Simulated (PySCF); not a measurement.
## Electronic structure of C3H9NOSi in real space

The calculation's input:

```
{"job": {"kind": "nmr", "xc": "PBE0", "basis": "pcSseg-1"}, "charge": 0, "multiplicity": 1}
C     -2.321508     0.469361     0.632024
Si    -1.325892    -0.462839    -0.641782
N      0.356134    -0.722973    -0.127656
C      1.160148     0.363746     0.079974
C      2.585695     0.084355     0.491560
O      0.721561     1.490846    -0.060558
H     -1.871198     1.460883     0.784186
H     -3.359571     0.600240     0.288480
H     -2.337684    -0.065233     1.593687
H     -1.348358     0.227072    -1.963135
H     -1.840282    -1.857107    -0.817796
H      0.754106    -1.646396    -0.005516
H      3.135437     1.030862     0.540582
H      3.077204    -0.591885    -0.224496
H      2.609123    -0.399815     1.480355
```

Run with:

```sh
OMP_NUM_THREADS=1 python probes_run.py task.json out
```

Geometry: PBE0-D3(BJ)/def2-SVP.

Computed with PBE0/pcSseg-1, SCF density, gas phase, non-relativistic (PySCF 2.14.0).

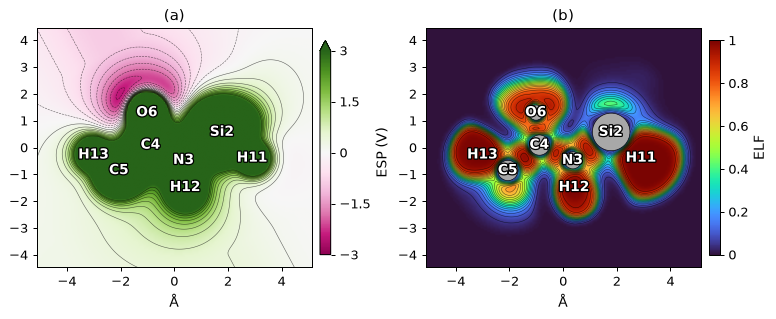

Figure 1. (a) molecular electrostatic potential; (b) electron localisation function on the plane of atoms C4, N3 and H12. Grey discs cover the atomic cores in the ELF map.

Q: Describe what can be read from this map.

A: The section cuts through Si, N, C, O and H sites. C–O (1.22 Å): the ELF peaks at about 0.85 between the atoms; a short, multiple covalent bond. C–N (1.37 Å): the ELF peaks at about 0.90 between the atoms, as expected for localised, covalent bonding. C–C (1.51 Å): the ELF peaks at about 0.95 between the atoms: a shared electron pair. Si–N (1.78 Å): the ELF peaks at about 0.95 between the atoms; a shared but strongly polarised pair. N–H (1.01 Å): the ELF climbs to about 1 towards the hydrogen, as it does in any bond to H (an ordinary covalent bond to hydrogen). The ELF also peaks beside O6, away from the bonds: lone-pair regions. In this plane, outside the dense part of the molecule, the potential is most negative (−2.5 V) near O6.

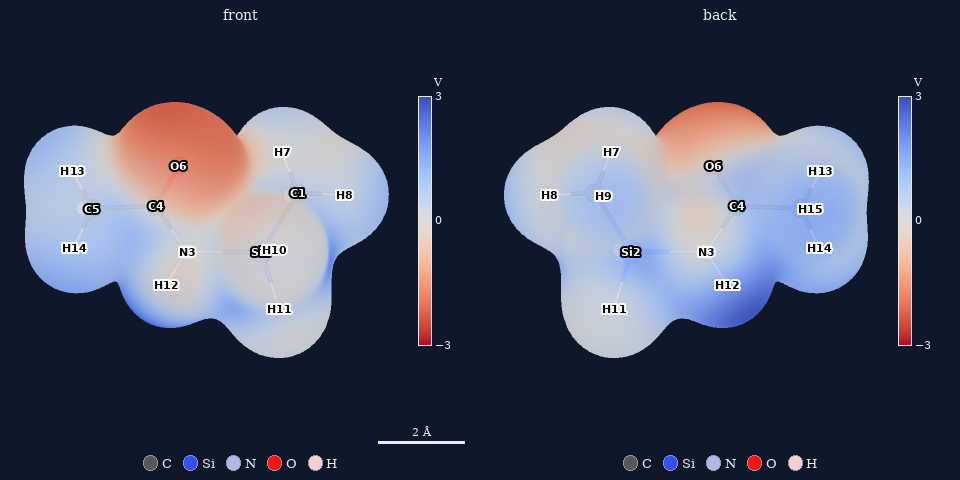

Figure 2. The molecular electrostatic potential painted on the density surface at 0.004 e/bohr³, seen from the front and from behind; red is negative and blue positive.

Q: Describe the electrostatic potential map.

A: The most negative region (about −2.2 V) lies over O6, the most positive (about +2.7 V) over H12. O6 is a likely acceptor of a hydrogen bond.

Time and hardware: the PBE0/pcSseg-1 NMR shielding run behind this (15 atoms in its input) needed 39 s of wall time on one thread of Arm Neoverse N1, with a peak memory of 0.91 GiB. The host was shared with other jobs.
